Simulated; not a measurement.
C$_{3}$H$_{4}$ClF

```xyz
9

C    -1.3197    0.6000   -0.2517
C    -0.6813    1.9240   -0.5437
C    -0.0017    2.2471   -1.6632
Cl    0.7149    3.8183   -1.9275
F    -0.8399    2.8325    0.4498
H    -2.4102    0.7244   -0.0825
H    -1.1680   -0.1100   -1.0855
H    -0.8931    0.1598    0.6744
H     0.1356    1.5239   -2.4762
```

Geometry: BLYP-D3(BJ)/def2-SVP.

Theory: isolated molecule in a Gaussian basis; Kohn-Sham density functional theory, functional PBE0.

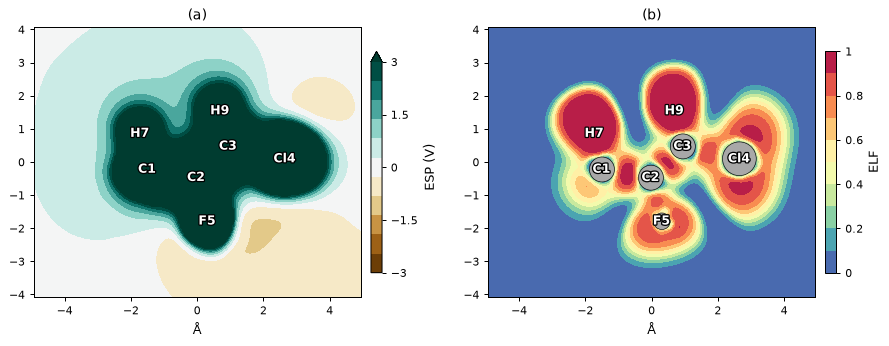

Figure 1. (a) molecular electrostatic potential; (b) electron localisation function on the plane of atoms C2, C1 and H7. Grey discs cover the atomic cores in the ELF map.

Question: Interpret the plot.

Answer: Atoms in the plane: C, Cl, F and H.
C–C (1.35 Å): the ELF peaks at about 0.95 between the atoms; a covalent bond.
C–F (1.36 Å): the ELF peaks at about 0.85 between the atoms; a shared but strongly polarised pair.
C–Cl (1.75 Å): the ELF peaks at about 0.90 between the atoms (localised, covalent bonding).
C–H (1.10 Å): the ELF climbs to about 1 towards the hydrogen, as it does in any bond to H (an ordinary covalent bond to hydrogen).
C–C (1.50 Å): the ELF peaks at about 0.95 between the atoms: a shared electron pair.
The ELF also peaks beside F5 and Cl4, away from the bonds: lone-pair regions.
In this plane, outside the dense part of the molecule, the potential is most negative (−0.9 V) near F5.

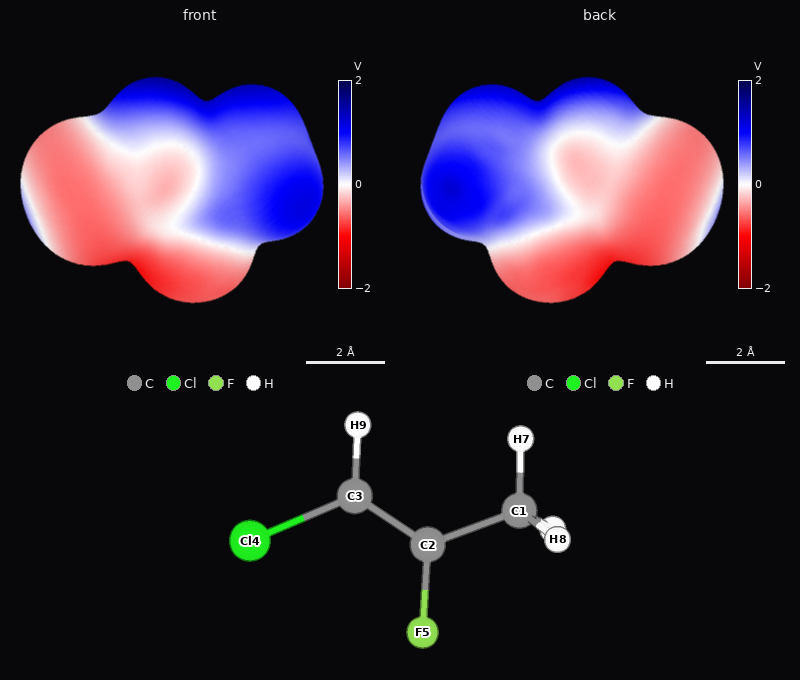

Figure 2. The electrostatic potential painted on the density surface at 0.002 e/bohr³, seen from the front and from behind; red is negative and blue positive. The bare structure is drawn below in the same view.

Question: Where is the surface potential most negative and most positive?

Answer: The most negative region (about −0.9 V) lies over F5, the most positive (about +1.5 V) over H9. Cl4 shows a σ-hole: about +0.5 V at the tip opposite its bond, against about −0.6 V on its flanks.

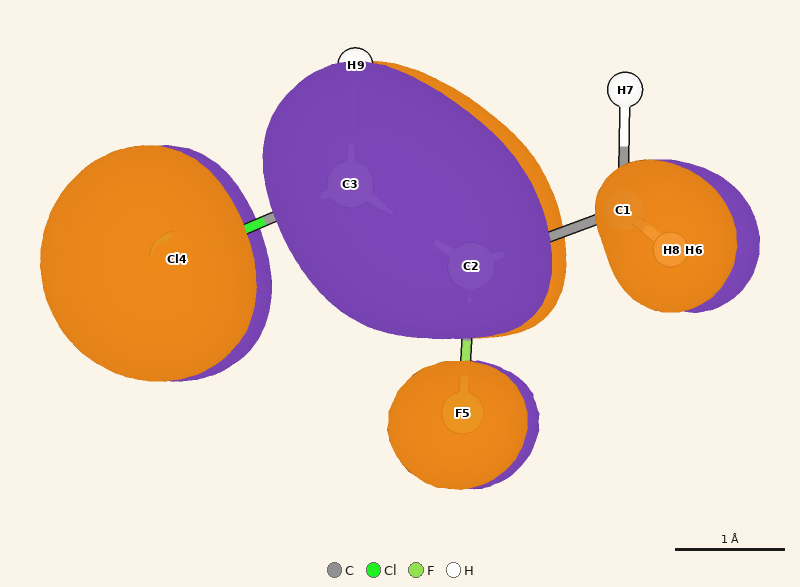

Figure 3. The HOMO at ±0.08 Å⁻³ᐟ² (orange and purple are the two phases), seen across its widest extent.

Question: What is the character of this orbital?

Answer: It lies mainly on C3 (about 30 %), Cl4 (about 30 %), C2 (about 25 %) and F5 (about 10 %). Its energy is −7.16 eV.

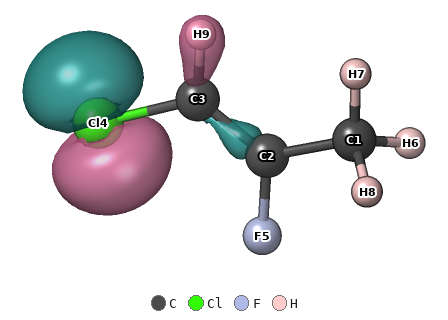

Figure 4. The HOMO−1 at ±0.2 Å⁻³ᐟ² (teal and pink are the two phases), seen at a tilt.

Question: Describe this orbital and give its energy.

Answer: Its weight (Hirshfeld) is mainly on Cl4 (about 85 %) and C3 (about 5 %); largely a lone pair of Cl4. Its energy is −8.97 eV.

Cost: the run behind this (9 atoms in its input) needed 7.5 s on 2 threads of Arm Neoverse V2. The command was `dft run input.yaml --threads 2 --pin off --max-ram 4350MiB --events-out events.jsonl --progress --plain --runs-dir runs`. The host was shared, so the time is rough. The program was a development build.
